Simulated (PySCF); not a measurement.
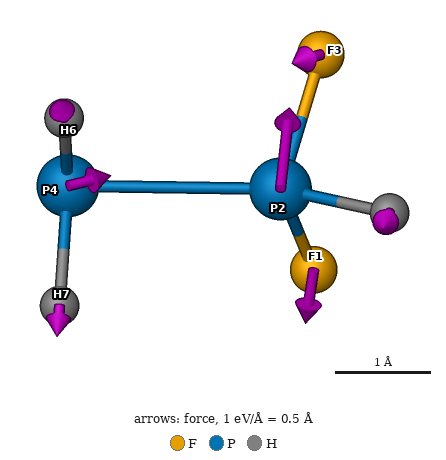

Starting geometry of P$_{2}$H$_{3}$F$_{2}$ (charge +1) with the computed forces as purple arrows. A ball-and-stick model, seen at a tilt.

The start comes from GFN2-xTB. Its atoms were then displaced at random by about 0.01 Å.

The calculation used PBE0-D3(BJ)/def2-SVP geometry optimisation, gas phase (PySCF 2.14.0, density-fitted response routines). 

Question: What follows when this structure is relaxed?

Answer: It isn't relaxed: the largest force vector, on a P atom, is 2.46 eV/Å. The final displacements follow the starting forces only in part (cosine between the two patterns 0.40). An H atom moves most after the best rigid fit: 0.40 Å. Largest moves by element: H 0.40 Å, P 0.17 Å, F 0.09 Å. Among the contacts that change: P–P 2.237 → 2.163 Å, H–P 1.397 → 1.432 Å, F–P 1.578 → 1.548 Å, H–P 1.395 → 1.411 Å. Among the angles between lasting bonds that change: P–P–H 145.9° → 123.0°, F–P–F 98.8° → 106.5°, F–P–H 97.5° → 104.5°. Over 8 geometry steps the energy falls by 0.400 eV. Cost: 17 s on 1 thread of Arm Neoverse V1, with other jobs on the host.
